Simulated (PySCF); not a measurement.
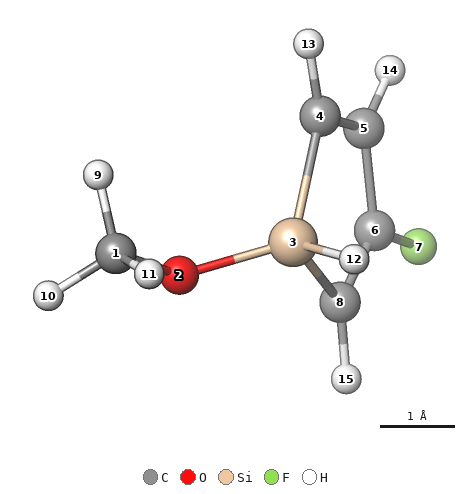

**Figure 1.** The structure (ball-and-stick view, seen at a tilt; atoms are numbered from 1 in the order of the input). Bond lengths as drawn: C–C 1.33 to 1.46 Å, C–F 1.35 Å, C–H 1.07 to 1.09 Å, C–O 1.40 Å, C–Si 1.87 to 1.90 Å, H–Si 1.47 Å and O–Si 1.62 Å.

# Run report: C5H7FOSi, NMR shielding calculation

- system: C5H7FOSi, SMILES CO[Si@@H]1C=CC(F)=C1
- method: GIAO PBE0/pcSseg-1 NMR shielding, non-relativistic, gas phase (PySCF 2.14.0)

The geometry comes from this level: GFN2-xTB. Figures and captions count atoms from 1; the log counts them from 0 in places.

**The input**
```
{"job": {"xc": "PBE0", "basis": "pcSseg-1", "kind": "nmr", "pop": false}, "charge": 0, "multiplicity": 1}
C     -2.772093    -0.434831    -0.161406
O     -1.421703    -0.784848    -0.242374
Si    -0.168026    -0.192464     0.590007
C      0.646748     1.414268     0.001979
C      1.897550     1.137796    -0.377046
C      2.267862    -0.267586    -0.302801
F      3.524735    -0.594352    -0.674046
C      1.364609    -1.156602     0.105292
H     -2.931819     0.583239    -0.521925
H     -3.334606    -1.130100    -0.784781
H     -3.128372    -0.502601     0.868539
H     -0.419641    -0.133297     2.033622
H      0.264267     2.421692    -0.008806
H      2.623707     1.852188    -0.735386
H      1.582368    -2.204514     0.187219
```

The first line tells a small driver script what to run in PySCF; the rest is the geometry in Å.

Run on 1 CPU thread, shared host.

Launched with:
```bash
OMP_NUM_THREADS=1 python <driver script> task.json out
```

**The program's output**
```
coarse grid: 13568 points
cycle   1  E = -658.5205857129  dE =  1.254e+00  |g| = 8.116e-01  |ddm| = 3.602e+00
cycle   2  E = -658.3563073197  dE =  1.643e-01  |g| = 1.231e+00  |ddm| = 1.603e+00
cycle   3  E = -658.6402550205  dE = -2.839e-01  |g| = 1.489e-01  |ddm| = 1.123e+00
cycle   4  E = -658.6450086704  dE = -4.754e-03  |g| = 4.601e-02  |ddm| = 1.812e-01
cycle   5  E = -658.6454101015  dE = -4.014e-04  |g| = 1.712e-02  |ddm| = 4.932e-02
cycle   6  E = -658.6454671128  dE = -5.701e-05  |g| = 5.554e-03  |ddm| = 1.712e-02
cycle   7  E = -658.6454743514  dE = -7.239e-06  |g| = 8.916e-04  |ddm| = 4.727e-03
final grid: 128384 points
cycle   8  E = -658.7102979315  dE = -2.755e-05  |g| = 1.064e-02  |ddm| = 2.455e-02
cycle   9  E = -658.7102752007  dE =  2.273e-05  |g| = 1.562e-02  |ddm| = 1.751e-02
cycle  10  E = -658.7103200127  dE = -4.481e-05  |g| = 1.430e-03  |ddm| = 1.103e-02
cycle  11  E = -658.7103204336  dE = -4.209e-07  |g| = 1.802e-04  |ddm| = 1.297e-03
cycle  12  E = -658.7103204398  dE = -6.175e-09  |g| = 7.002e-05  |ddm| = 1.976e-04
cycle  13  E = -658.7103204404  dE = -6.210e-10  |g| = 3.101e-05  |ddm| = 7.442e-05
```

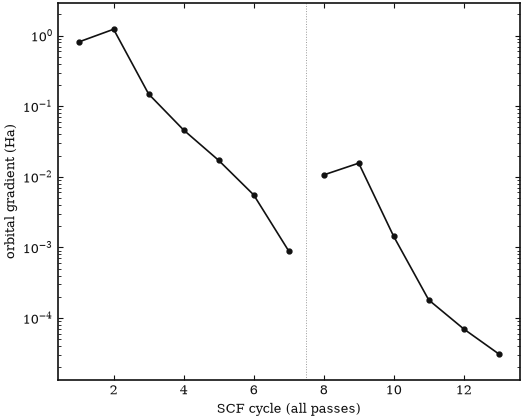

**Figure 2.** Convergence of the self-consistent field: orbital gradient against the SCF cycle. The dotted line marks the change from a coarse to the final integration grid. The first 7 cycles use a coarse grid, the final grid takes over at cycle 8, and the field converges after 13 cycles in all.

```
converged SCF energy = -658.7103204404

GIAO shielding tensors (ppm)
atom      isotropic    diamagn.    paramagn.     s11        s22        s33       span
  0 C      132.657     241.065    -108.408    105.617    107.193    185.161     79.544
  1 O      329.571     397.681     -68.110    261.774    351.281    375.658    113.884
  2 Si     364.323     881.759    -517.436    318.153    356.184    418.633    100.480
  3 C       47.323     264.314    -216.991    -66.396     30.532    177.834    244.229
  4 C       35.819     257.576    -221.757    -82.381     52.644    137.194    219.575
  5 C        5.168     255.702    -250.534   -102.564     50.880     67.187    169.751
  6 F      255.225     473.995    -218.770    130.683    278.067    356.925    226.242
  7 C       87.295     265.710    -178.415      0.568     88.130    173.187    172.619
  8 H       27.879      28.531      -0.652     23.375     25.973     34.289     10.914
  9 H       27.571      26.951       0.621     23.215     25.335     34.164     10.949
 10 H       27.828      27.509       0.319     23.971     25.508     34.004     10.033
 11 H       26.523      29.661      -3.138     23.420     24.451     31.698      8.278
 12 H       25.532      32.298      -6.766     22.912     26.538     27.145      4.233
 13 H       24.873      30.359      -5.486     22.927     24.055     27.637      4.710
 14 H       26.836      31.185      -4.349     24.737     26.910     28.861      4.123
```

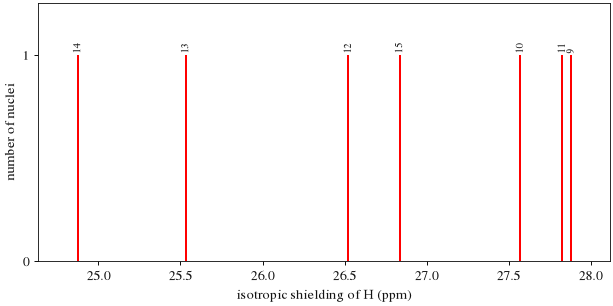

**Figure 3.** Isotropic shieldings of the hydrogen nuclei in this fixed geometry, labelled by atom number; shielding grows to the right, so chemical shift grows to the left. The least shielded is H14 (24.9 ppm), the most shielded H9 (27.9 ppm).

**Results in brief**

- outcome: converged
- total energy: −658.710320 hartree
- HOMO: −6.78 eV
- LUMO: −1.68 eV
- dipole moment: 2.93 D
- isotropic shielding, C: 5.2 to 132.7 ppm
- isotropic shielding, O: 329.6 ppm
- isotropic shielding, Si: 364.3 ppm
- isotropic shielding, F: 255.2 ppm
- isotropic shielding, H: 24.9 to 27.9 ppm
- wall time: 19 s
- peak memory: 0.91 GiB

Hardware used: one thread of Arm Neoverse V1. The machine was shared with other jobs.
